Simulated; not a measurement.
Molecular dynamics, with input and output: SiHCl2F (part 1 of 5)

- system: SiHCl2F
- method: RKS B3LYP/def2-mTZVP

It belongs to a series of runs on one base structure; here: dynamics from the highest image of the converged band. Figures and captions count atoms from 1; the log counts them from 0 in places.

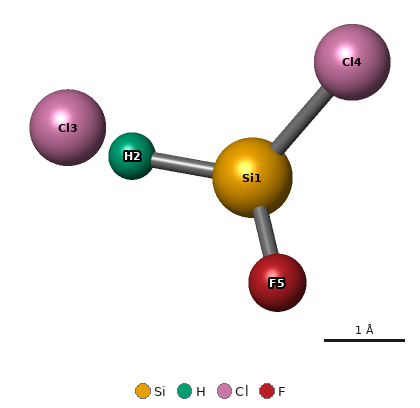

*The structure as given in the input (ball-and-stick view, seen on its broad side; atoms are numbered from 1 in the order of the input).*

Bond lengths as drawn: Cl–Si 2.06 Å, F–Si 1.60 Å and H–Si 1.61 Å.

Input
```yaml
crystal:
  periodic: [false, false, false]
  atoms:
    - { symbol: Si, position_ang: [-0.389392, 0.01644, 0.334467] }
    - { symbol: H, position_ang: [0.814133, -0.041803, 1.397858] }
    - { symbol: Cl, position_ang: [2.208138, 0.035907, 0.499844] }
    - { symbol: Cl, position_ang: [-0.840899, 1.680222, -0.787177] }
    - { symbol: F, position_ang: [-0.616981, -1.250066, -0.61339] }
basis:
  gaussian: { orbitals: def2-mTZVP }
hamiltonian:
  xc: b3lyp
md:
  timestep: 0.5
  n_steps: 200
  ensemble: nve
  temperature: 100.0
  initial_velocities: maxwell_boltzmann
  seed: 11699
```

Run on 2 threads of Arm Neoverse V1, 24 GiB of memory available, shared host.

Run as:
```bash
dft run input.yaml --threads 2 --pin off --max-ram 3072MiB --backend cpu --events-out ev --progress --plain --runs-dir out
```

The program's output
```
Engine: dft, aarch64-unknown-linux-gnu
Functional definition: B3LYP
  parameter a0 = 0.2
  parameter ax = 0.72
  parameter ac = 0.81
  exchange = (1 - a0 - ax)*slater_x + ax*b88_x + a0*exact_x
  correlation = (1 - ac)*vwn_rpa_c + ac*lyp_c
823 factors; integrals over basis functions are off by at most 4.6e-4 eV
mean field evaluation 1: about -35657.9459 eV, gradient 3.8e1 eV
mean field evaluation 2: about -35651.3265 eV, gradient 7.2e1 eV
mean field evaluation 4: about -35660.4128 eV, gradient 3.0e0 eV
mean field evaluation 8: about -35660.4523 eV, gradient 5.9e-2 eV
mean field -35660.45227510 eV, -1310.4974495871 hartree, gradient 8.0e-5 eV, S^2 0.000000; 0 other end points of the search recorded, 0 dependent functions left out
the calculation of the forces begins
reference -35660.45251447 eV, -1310.4974583838 hartree; 29, 29 occupied and 59, 59 virtual orbitals, 823 factors
md step     0: t =     0.00 fs  T =   100.0 K  F+E_penalty+E_count = -35660.45227510 eV  E_kin = 0.038778 eV  conserved = -35660.41349710 eV  (25 SCF iters)
these checks for a lower state are left out or cut short: starts, cluster_reference, orbital_swaps, neighbouring_geometries, increment
823 factors; integrals over basis functions are off by at most 4.5e-4 eV
mean field evaluation 16: about -35660.4406 eV, gradient 1.6e-1 eV
mean field -35660.45214719 eV, -1310.4974448866 hartree, gradient 2.1e-5 eV, S^2 0.000000; 0 other end points of the search recorded, 0 dependent functions left out
the calculation of the forces begins
reference -35660.45238667 eV, -1310.4974536874 hartree; 29, 29 occupied and 59, 59 virtual orbitals, 823 factors
md step     1: t =     0.50 fs  T =    99.7 K  F+E_penalty+E_count = -35660.45214719 eV  E_kin = 0.038651 eV  conserved = -35660.41349652 eV  (24 SCF iters)
[... from here on the SCF iterations and repeated set-up lines of each step are left out, up to the last step ...]
md step     2: t =     1.00 fs  T =    98.7 K  F+E_penalty+E_count = -35660.45177866 eV  E_kin = 0.038283 eV  conserved = -35660.41349519 eV  (24 SCF iters)
md step     3: t =     1.50 fs  T =    97.2 K  F+E_penalty+E_count = -35660.45118986 eV  E_kin = 0.037697 eV  conserved = -35660.41349323 eV  (24 SCF iters)
md step     4: t =     2.00 fs  T =    95.2 K  F+E_penalty+E_count = -35660.45041143 eV  E_kin = 0.036921 eV  conserved = -35660.41349079 eV  (24 SCF iters)
md step     5: t =     2.50 fs  T =    92.8 K  F+E_penalty+E_count = -35660.44948193 eV  E_kin = 0.035994 eV  conserved = -35660.41348803 eV  (24 SCF iters)
md step     6: t =     3.00 fs  T =    90.2 K  F+E_penalty+E_count = -35660.44844497 eV  E_kin = 0.034960 eV  conserved = -35660.41348516 eV  (24 SCF iters)
md step     7: t =     3.50 fs  T =    87.3 K  F+E_penalty+E_count = -35660.44734606 eV  E_kin = 0.033864 eV  conserved = -35660.41348236 eV  (24 SCF iters)
md step     8: t =     4.00 fs  T =    84.5 K  F+E_penalty+E_count = -35660.44622942 eV  E_kin = 0.032750 eV  conserved = -35660.41347971 eV  (21 SCF iters)
md step     9: t =     4.50 fs  T =    81.6 K  F+E_penalty+E_count = -35660.44513572 eV  E_kin = 0.031658 eV  conserved = -35660.41347762 eV  (21 SCF iters)
md step    10: t =     5.00 fs  T =    79.0 K  F+E_penalty+E_count = -35660.44409882 eV  E_kin = 0.030623 eV  conserved = -35660.41347604 eV  (21 SCF iters)
md step    11: t =     5.50 fs  T =    76.5 K  F+E_penalty+E_count = -35660.44314454 eV  E_kin = 0.029670 eV  conserved = -35660.41347503 eV  (21 SCF iters)
md step    12: t =     6.00 fs  T =    74.3 K  F+E_penalty+E_count = -35660.44228946 eV  E_kin = 0.028815 eV  conserved = -35660.41347463 eV  (21 SCF iters)
md step    13: t =     6.50 fs  T =    72.4 K  F+E_penalty+E_count = -35660.44154062 eV  E_kin = 0.028066 eV  conserved = -35660.41347479 eV  (21 SCF iters)
md step    14: t =     7.00 fs  T =    70.7 K  F+E_penalty+E_count = -35660.44089605 eV  E_kin = 0.027421 eV  conserved = -35660.41347543 eV  (21 SCF iters)
md step    15: t =     7.50 fs  T =    69.3 K  F+E_penalty+E_count = -35660.44034607 eV  E_kin = 0.026870 eV  conserved = -35660.41347643 eV  (22 SCF iters)
md step    16: t =     8.00 fs  T =    68.1 K  F+E_penalty+E_count = -35660.43987534 eV  E_kin = 0.026398 eV  conserved = -35660.41347763 eV  (22 SCF iters)
md step    17: t =     8.50 fs  T =    67.0 K  F+E_penalty+E_count = -35660.43946551 eV  E_kin = 0.025987 eV  conserved = -35660.41347882 eV  (22 SCF iters)
md step    18: t =     9.00 fs  T =    66.1 K  F+E_penalty+E_count = -35660.43909828 eV  E_kin = 0.025618 eV  conserved = -35660.41347981 eV  (25 SCF iters)
md step    19: t =     9.50 fs  T =    65.2 K  F+E_penalty+E_count = -35660.43875856 eV  E_kin = 0.025278 eV  conserved = -35660.41348035 eV  (25 SCF iters)
md step    20: t =    10.00 fs  T =    64.4 K  F+E_penalty+E_count = -35660.43843787 eV  E_kin = 0.024958 eV  conserved = -35660.41348031 eV  (24 SCF iters)
md step    21: t =    10.50 fs  T =    63.6 K  F+E_penalty+E_count = -35660.43813707 eV  E_kin = 0.024658 eV  conserved = -35660.41347954 eV  (27 SCF iters)
md step    22: t =    11.00 fs  T =    62.9 K  F+E_penalty+E_count = -35660.43786877 eV  E_kin = 0.024391 eV  conserved = -35660.41347794 eV  (24 SCF iters)
md step    23: t =    11.50 fs  T =    62.4 K  F+E_penalty+E_count = -35660.43765876 eV  E_kin = 0.024183 eV  conserved = -35660.41347547 eV  (25 SCF iters)
md step    24: t =    12.00 fs  T =    62.1 K  F+E_penalty+E_count = -35660.43754660 eV  E_kin = 0.024074 eV  conserved = -35660.41347216 eV  (25 SCF iters)
md step    25: t =    12.50 fs  T =    62.2 K  F+E_penalty+E_count = -35660.43758510 eV  E_kin = 0.024117 eV  conserved = -35660.41346814 eV  (25 SCF iters)
md step    26: t =    13.00 fs  T =    62.9 K  F+E_penalty+E_count = -35660.43783878 eV  E_kin = 0.024375 eV  conserved = -35660.41346351 eV  (25 SCF iters)
md step    27: t =    13.50 fs  T =    64.3 K  F+E_penalty+E_count = -35660.43838180 eV  E_kin = 0.024923 eV  conserved = -35660.41345848 eV  (25 SCF iters)
md step    28: t =    14.00 fs  T =    66.6 K  F+E_penalty+E_count = -35660.43929507 eV  E_kin = 0.025842 eV  conserved = -35660.41345321 eV  (25 SCF iters)
md step    29: t =    14.50 fs  T =    70.2 K  F+E_penalty+E_count = -35660.44066370 eV  E_kin = 0.027216 eV  conserved = -35660.41344785 eV  (25 SCF iters)
md step    30: t =    15.00 fs  T =    75.1 K  F+E_penalty+E_count = -35660.44257450 eV  E_kin = 0.029132 eV  conserved = -35660.41344253 eV  (25 SCF iters)
md step    31: t =    15.50 fs  T =    81.7 K  F+E_penalty+E_count = -35660.44511441 eV  E_kin = 0.031677 eV  conserved = -35660.41343729 eV  (25 SCF iters)
md step    32: t =    16.00 fs  T =    90.1 K  F+E_penalty+E_count = -35660.44836969 eV  E_kin = 0.034938 eV  conserved = -35660.41343213 eV  (25 SCF iters)
md step    33: t =    16.50 fs  T =   100.6 K  F+E_penalty+E_count = -35660.45242616 eV  E_kin = 0.038999 eV  conserved = -35660.41342697 eV  (25 SCF iters)
md step    34: t =    17.00 fs  T =   113.3 K  F+E_penalty+E_count = -35660.45737035 eV  E_kin = 0.043948 eV  conserved = -35660.41342208 eV  (26 SCF iters)
md step    35: t =    17.50 fs  T =   128.6 K  F+E_penalty+E_count = -35660.46328924 eV  E_kin = 0.049872 eV  conserved = -35660.41341701 eV  (26 SCF iters)
md step    36: t =    18.00 fs  T =   146.6 K  F+E_penalty+E_count = -35660.47027158 eV  E_kin = 0.056859 eV  conserved = -35660.41341219 eV  (26 SCF iters)
md step    37: t =    18.50 fs  T =   167.6 K  F+E_penalty+E_count = -35660.47840453 eV  E_kin = 0.064996 eV  conserved = -35660.41340817 eV  (26 SCF iters)
md step    38: t =    19.00 fs  T =   191.8 K  F+E_penalty+E_count = -35660.48776710 eV  E_kin = 0.074361 eV  conserved = -35660.41340591 eV  (31 SCF iters)
md step    39: t =    19.50 fs  T =   219.2 K  F+E_penalty+E_count = -35660.49841726 eV  E_kin = 0.085010 eV  conserved = -35660.41340704 eV  (31 SCF iters)
md step    40: t =    20.00 fs  T =   250.0 K  F+E_penalty+E_count = -35660.51037000 eV  E_kin = 0.096956 eV  conserved = -35660.41341398 eV  (31 SCF iters)
md step    41: t =    20.50 fs  T =   284.0 K  F+E_penalty+E_count = -35660.52356459 eV  E_kin = 0.110134 eV  conserved = -35660.41343011 eV  (30 SCF iters)
md step    42: t =    21.00 fs  T =   320.7 K  F+E_penalty+E_count = -35660.53781939 eV  E_kin = 0.124360 eV  conserved = -35660.41345958 eV  (27 SCF iters)
md step    43: t =    21.50 fs  T =   359.1 K  F+E_penalty+E_count = -35660.55277692 eV  E_kin = 0.139270 eV  conserved = -35660.41350687 eV  (30 SCF iters)
md step    44: t =    22.00 fs  T =   397.8 K  F+E_penalty+E_count = -35660.56784763 eV  E_kin = 0.154272 eV  conserved = -35660.41357533 eV  (30 SCF iters)
md step    45: t =    22.50 fs  T =   434.5 K  F+E_penalty+E_count = -35660.58217313 eV  E_kin = 0.168508 eV  conserved = -35660.41366475 eV  (29 SCF iters)
md step    46: t =    23.00 fs  T =   466.4 K  F+E_penalty+E_count = -35660.59464645 eV  E_kin = 0.180879 eV  conserved = -35660.41376731 eV  (30 SCF iters)
md step    47: t =    23.50 fs  T =   490.4 K  F+E_penalty+E_count = -35660.60404487 eV  E_kin = 0.190182 eV  conserved = -35660.41386329 eV  (29 SCF iters)
md step    48: t =    24.00 fs  T =   503.9 K  F+E_penalty+E_count = -35660.60933191 eV  E_kin = 0.195412 eV  conserved = -35660.41391977 eV  (29 SCF iters)
md step    49: t =    24.50 fs  T =   506.1 K  F+E_penalty+E_count = -35660.61014058 eV  E_kin = 0.196245 eV  conserved = -35660.41389597 eV  (29 SCF iters)
md step    50: t =    25.00 fs  T =   499.2 K  F+E_penalty+E_count = -35660.60734200 eV  E_kin = 0.193581 eV  conserved = -35660.41376139 eV  (30 SCF iters)
md step    51: t =    25.50 fs  T =   489.7 K  F+E_penalty+E_count = -35660.60343061 eV  E_kin = 0.189908 eV  conserved = -35660.41352267 eV  (28 SCF iters)
md step    52: t =    26.00 fs  T =   487.6 K  F+E_penalty+E_count = -35660.60233907 eV  E_kin = 0.189094 eV  conserved = -35660.41324536 eV  (28 SCF iters)
md step    53: t =    26.50 fs  T =   503.8 K  F+E_penalty+E_count = -35660.60840837 eV  E_kin = 0.195366 eV  conserved = -35660.41304264 eV  (29 SCF iters)
md step    54: t =    27.00 fs  T =   545.9 K  F+E_penalty+E_count = -35660.62470762 eV  E_kin = 0.211685 eV  conserved = -35660.41302252 eV  (29 SCF iters)
md step    55: t =    27.50 fs  T =   614.4 K  F+E_penalty+E_count = -35660.65147942 eV  E_kin = 0.238258 eV  conserved = -35660.41322110 eV  (29 SCF iters)
md step    56: t =    28.00 fs  T =   701.6 K  F+E_penalty+E_count = -35660.68565660 eV  E_kin = 0.272082 eV  conserved = -35660.41357430 eV  (30 SCF iters)
md step    57: t =    28.50 fs  T =   794.0 K  F+E_penalty+E_count = -35660.72183654 eV  E_kin = 0.307883 eV  conserved = -35660.41395395 eV  (28 SCF iters)
md step    58: t =    29.00 fs  T =   876.7 K  F+E_penalty+E_count = -35660.75419544 eV  E_kin = 0.339958 eV  conserved = -35660.41423723 eV  (28 SCF iters)
md step    59: t =    29.50 fs  T =   938.6 K  F+E_penalty+E_count = -35660.77834241 eV  E_kin = 0.363984 eV  conserved = -35660.41435849 eV  (28 SCF iters)
md step    60: t =    30.00 fs  T =   974.9 K  F+E_penalty+E_count = -35660.79235343 eV  E_kin = 0.378037 eV  conserved = -35660.41431676 eV  (29 SCF iters)
md step    61: t =    30.50 fs  T =   986.9 K  F+E_penalty+E_count = -35660.79683662 eV  E_kin = 0.382683 eV  conserved = -35660.41415340 eV  (27 SCF iters)
md step    62: t =    31.00 fs  T =   981.0 K  F+E_penalty+E_count = -35660.79433556 eV  E_kin = 0.380412 eV  conserved = -35660.41392354 eV  (30 SCF iters)
md step    63: t =    31.50 fs  T =   966.6 K  F+E_penalty+E_count = -35660.78849065 eV  E_kin = 0.374813 eV  conserved = -35660.41367722 eV  (29 SCF iters)
md step    64: t =    32.00 fs  T =   953.6 K  F+E_penalty+E_count = -35660.78325347 eV  E_kin = 0.369802 eV  conserved = -35660.41345186 eV  (29 SCF iters)
md step    65: t =    32.50 fs  T =   951.6 K  F+E_penalty+E_count = -35660.78227669 eV  E_kin = 0.369003 eV  conserved = -35660.41327349 eV  (29 SCF iters)
md step    66: t =    33.00 fs  T =   967.9 K  F+E_penalty+E_count = -35660.78847937 eV  E_kin = 0.375319 eV  conserved = -35660.41316013 eV  (29 SCF iters)
md step    67: t =    33.50 fs  T =  1007.3 K  F+E_penalty+E_count = -35660.80373937 eV  E_kin = 0.390614 eV  conserved = -35660.41312550 eV  (29 SCF iters)
md step    68: t =    34.00 fs  T =  1071.4 K  F+E_penalty+E_count = -35660.82866238 eV  E_kin = 0.415482 eV  conserved = -35660.41318052 eV  (29 SCF iters)
md step    69: t =    34.50 fs  T =  1158.1 K  F+E_penalty+E_count = -35660.86240885 eV  E_kin = 0.449077 eV  conserved = -35660.41333139 eV  (29 SCF iters)
md step    70: t =    35.00 fs  T =  1261.1 K  F+E_penalty+E_count = -35660.90260905 eV  E_kin = 0.489035 eV  conserved = -35660.41357403 eV  (30 SCF iters)
md step    71: t =    35.50 fs  T =  1370.8 K  F+E_penalty+E_count = -35660.94545217 eV  E_kin = 0.531567 eV  conserved = -35660.41388469 eV  (28 SCF iters)
md step    72: t =    36.00 fs  T =  1474.7 K  F+E_penalty+E_count = -35660.98608440 eV  E_kin = 0.571874 eV  conserved = -35660.41421072 eV  (29 SCF iters)
md step    73: t =    36.50 fs  T =  1560.1 K  F+E_penalty+E_count = -35661.01945175 eV  E_kin = 0.604986 eV  conserved = -35660.41446538 eV  (29 SCF iters)
md step    74: t =    37.00 fs  T =  1617.1 K  F+E_penalty+E_count = -35661.04163110 eV  E_kin = 0.627088 eV  conserved = -35660.41454278 eV  (29 SCF iters)
md step    75: t =    37.50 fs  T =  1642.8 K  F+E_penalty+E_count = -35661.05141172 eV  E_kin = 0.637052 eV  conserved = -35660.41435953 eV  (28 SCF iters)
md step    76: t =    38.00 fs  T =  1644.1 K  F+E_penalty+E_count = -35661.05147592 eV  E_kin = 0.637553 eV  conserved = -35660.41392336 eV  (29 SCF iters)
md step    77: t =    38.50 fs  T =  1637.1 K  F+E_penalty+E_count = -35661.04820402 eV  E_kin = 0.634822 eV  conserved = -35660.41338209 eV  (29 SCF iters)
md step    78: t =    39.00 fs  T =  1641.3 K  F+E_penalty+E_count = -35661.04945358 eV  E_kin = 0.636466 eV  conserved = -35660.41298778 eV  (29 SCF iters)
md step    79: t =    39.50 fs  T =  1670.9 K  F+E_penalty+E_count = -35661.06090639 eV  E_kin = 0.647951 eV  conserved = -35660.41295509 eV  (29 SCF iters)
md step    80: t =    40.00 fs  T =  1727.0 K  F+E_penalty+E_count = -35661.08301597 eV  E_kin = 0.669706 eV  conserved = -35660.41330980 eV  (26 SCF iters)
md step    81: t =    40.50 fs  T =  1796.9 K  F+E_penalty+E_count = -35661.11065725 eV  E_kin = 0.696788 eV  conserved = -35660.41386925 eV  (29 SCF iters)
md step    82: t =    41.00 fs  T =  1860.2 K  F+E_penalty+E_count = -35661.13574172 eV  E_kin = 0.721367 eV  conserved = -35660.41437441 eV  (29 SCF iters)
md step    83: t =    41.50 fs  T =  1898.8 K  F+E_penalty+E_count = -35661.15096761 eV  E_kin = 0.736322 eV  conserved = -35660.41464538 eV  (29 SCF iters)
md step    84: t =    42.00 fs  T =  1902.8 K  F+E_penalty+E_count = -35661.15249521 eV  E_kin = 0.737853 eV  conserved = -35660.41464254 eV  (29 SCF iters)
md step    85: t =    42.50 fs  T =  1872.6 K  F+E_penalty+E_count = -35661.14060464 eV  E_kin = 0.726173 eV  conserved = -35660.41443175 eV  (30 SCF iters)
md step    86: t =    43.00 fs  T =  1817.2 K  F+E_penalty+E_count = -35661.11877586 eV  E_kin = 0.704661 eV  conserved = -35660.41411510 eV  (29 SCF iters)
md step    87: t =    43.50 fs  T =  1749.4 K  F+E_penalty+E_count = -35661.09216152 eV  E_kin = 0.678378 eV  conserved = -35660.41378310 eV  (29 SCF iters)
md step    88: t =    44.00 fs  T =  1683.1 K  F+E_penalty+E_count = -35661.06618716 eV  E_kin = 0.652691 eV  conserved = -35660.41349580 eV  (29 SCF iters)
md step    89: t =    44.50 fs  T =  1630.6 K  F+E_penalty+E_count = -35661.04558236 eV  E_kin = 0.632297 eV  conserved = -35660.41328531 eV  (29 SCF iters)
md step    90: t =    45.00 fs  T =  1600.6 K  F+E_penalty+E_count = -35661.03383418 eV  E_kin = 0.620669 eV  conserved = -35660.41316544 eV  (29 SCF iters)
md step    91: t =    45.50 fs  T =  1598.3 K  F+E_penalty+E_count = -35661.03293306 eV  E_kin = 0.619792 eV  conserved = -35660.41314064 eV  (29 SCF iters)
md step    92: t =    46.00 fs  T =  1624.8 K  F+E_penalty+E_count = -35661.04327916 eV  E_kin = 0.630067 eV  conserved = -35660.41321179 eV  (29 SCF iters)
md step    93: t =    46.50 fs  T =  1677.0 K  F+E_penalty+E_count = -35661.06366569 eV  E_kin = 0.650289 eV  conserved = -35660.41337715 eV  (29 SCF iters)
md step    94: t =    47.00 fs  T =  1747.6 K  F+E_penalty+E_count = -35661.09132330 eV  E_kin = 0.677695 eV  conserved = -35660.41362858 eV  (29 SCF iters)
md step    95: t =    47.50 fs  T =  1826.1 K  F+E_penalty+E_count = -35661.12207905 eV  E_kin = 0.708135 eV  conserved = -35660.41394417 eV  (30 SCF iters)
md step    96: t =    48.00 fs  T =  1899.2 K  F+E_penalty+E_count = -35661.15074451 eV  E_kin = 0.736466 eV  conserved = -35660.41427815 eV  (29 SCF iters)
md step    97: t =    48.50 fs  T =  1953.0 K  F+E_penalty+E_count = -35661.17187857 eV  E_kin = 0.757326 eV  conserved = -35660.41455252 eV  (28 SCF iters)
md step    98: t =    49.00 fs  T =  1976.3 K  F+E_penalty+E_count = -35661.18102160 eV  E_kin = 0.766358 eV  conserved = -35660.41466336 eV  (26 SCF iters)
md step    99: t =    49.50 fs  T =  1964.4 K  F+E_penalty+E_count = -35661.17627995 eV  E_kin = 0.761766 eV  conserved = -35660.41451424 eV  (28 SCF iters)
md step   100: t =    50.00 fs  T =  1922.8 K  F+E_penalty+E_count = -35661.15972487 eV  E_kin = 0.745642 eV  conserved = -35660.41408328 eV  (28 SCF iters)
md step   101: t =    50.50 fs  T =  1867.4 K  F+E_penalty+E_count = -35661.13763686 eV  E_kin = 0.724151 eV  conserved = -35660.41348585 eV  (29 SCF iters)
md step   102: t =    51.00 fs  T =  1820.0 K  F+E_penalty+E_count = -35661.11872696 eV  E_kin = 0.705758 eV  conserved = -35660.41296856 eV  (28 SCF iters)
md step   103: t =    51.50 fs  T =  1799.3 K  F+E_penalty+E_count = -35661.11050781 eV  E_kin = 0.697720 eV  conserved = -35660.41278777 eV  (29 SCF iters)
md step   104: t =    52.00 fs  T =  1811.8 K  F+E_penalty+E_count = -35661.11559838 eV  E_kin = 0.702562 eV  conserved = -35660.41303620 eV  (28 SCF iters)
md step   105: t =    52.50 fs  T =  1848.5 K  F+E_penalty+E_count = -35661.13039124 eV  E_kin = 0.716817 eV  conserved = -35660.41357404 eV  (29 SCF iters)
md step   106: t =    53.00 fs  T =  1890.0 K  F+E_penalty+E_count = -35661.14704160 eV  E_kin = 0.732908 eV  conserved = -35660.41413319 eV  (29 SCF iters)
md step   107: t =    53.50 fs  T =  1915.6 K  F+E_penalty+E_count = -35661.15733691 eV  E_kin = 0.742846 eV  conserved = -35660.41449099 eV  (28 SCF iters)
md step   108: t =    54.00 fs  T =  1912.0 K  F+E_penalty+E_count = -35661.15599492 eV  E_kin = 0.741427 eV  conserved = -35660.41456751 eV  (29 SCF iters)
md step   109: t =    54.50 fs  T =  1876.1 K  F+E_penalty+E_count = -35661.14194056 eV  E_kin = 0.727532 eV  conserved = -35660.41440833 eV  (30 SCF iters)
md step   110: t =    55.00 fs  T =  1814.4 K  F+E_penalty+E_count = -35661.11771736 eV  E_kin = 0.703603 eV  conserved = -35660.41411461 eV  (30 SCF iters)
md step   111: t =    55.50 fs  T =  1738.7 K  F+E_penalty+E_count = -35661.08800319 eV  E_kin = 0.674218 eV  conserved = -35660.41378473 eV  (29 SCF iters)
md step   112: t =    56.00 fs  T =  1662.3 K  F+E_penalty+E_count = -35661.05809983 eV  E_kin = 0.644611 eV  conserved = -35660.41348853 eV  (30 SCF iters)
md step   113: t =    56.50 fs  T =  1597.7 K  F+E_penalty+E_count = -35661.03281987 eV  E_kin = 0.619555 eV  conserved = -35660.41326494 eV  (29 SCF iters)
md step   114: t =    57.00 fs  T =  1554.2 K  F+E_penalty+E_count = -35661.01582961 eV  E_kin = 0.602698 eV  conserved = -35660.41313165 eV  (29 SCF iters)
```

Timing: the B3LYP/def2-mTZVP dynamics run behind this (5 atoms in its input) needed 5.3 min on 2 threads of Arm Neoverse V1. The machine was shared, so the time is rough. The program was a development build.
